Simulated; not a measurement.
# How the atoms of CaI₂ vibrate

A single layer of CaI₂ with a hexagonal cell, 3.5 Å from its lowest to its highest nuclei. The arrows show how the atoms move in one of the vibrations at the zone centre; half a period later all arrows turn round. Modes computed with LDA by linear response.

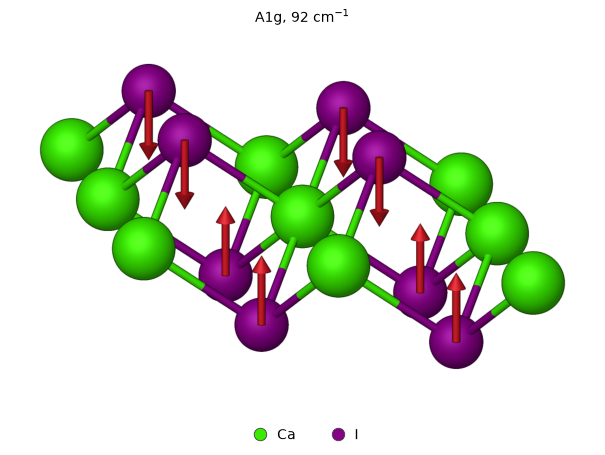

The A1g mode at 92 cm⁻¹: only I atoms move. It is seen in Raman scattering.

Run time: 2.4 min on 8 threads of Arm Neoverse V2, shared host (DFPT phonons and Raman tensors, LDA, CaI2, 3 atoms, k-mesh 6×6×1, cutoff 420 eV).
